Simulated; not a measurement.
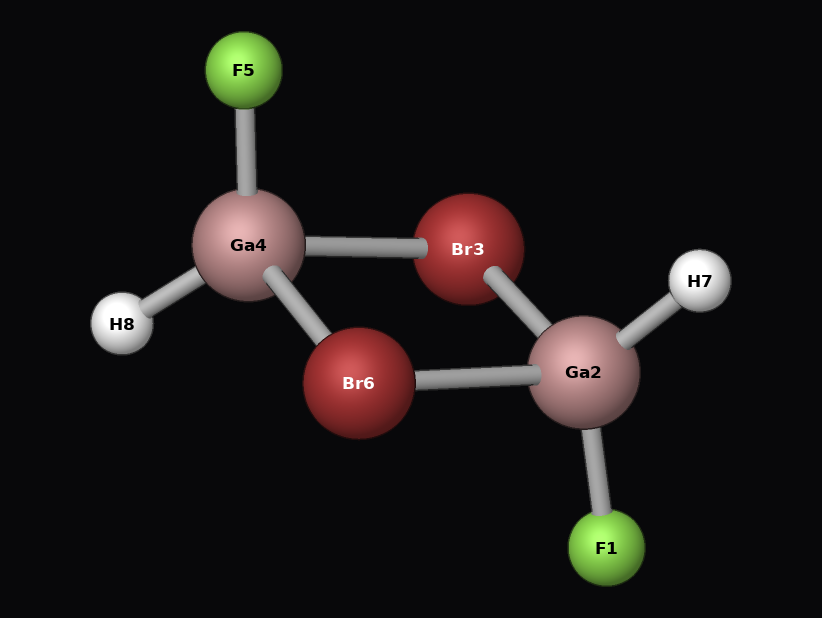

The questions are on Mulliken charges. The geometry was computed by an optimisation with PBE0-D4/def2-TZVP. Level of theory: RKS B3LYP-D4/def2-TZVPP.

Give the Mulliken charges atom by atom.

```tsv
atom	value (e)
F1	−0.37
Ga2	0.60
Br3	−0.21
Ga4	0.60
F5	−0.37
Br6	−0.21
H7	−0.01
H8	−0.01
```

Mulliken values depend strongly on the basis set and can even reverse the polarity of a bond.

A run of the B3LYP-D4/def2-TZVPP single point behind this (8 atoms in its input) took 12 s of wall time on 4 threads of Arm Neoverse V2. The host was shared, and the program was a development build.
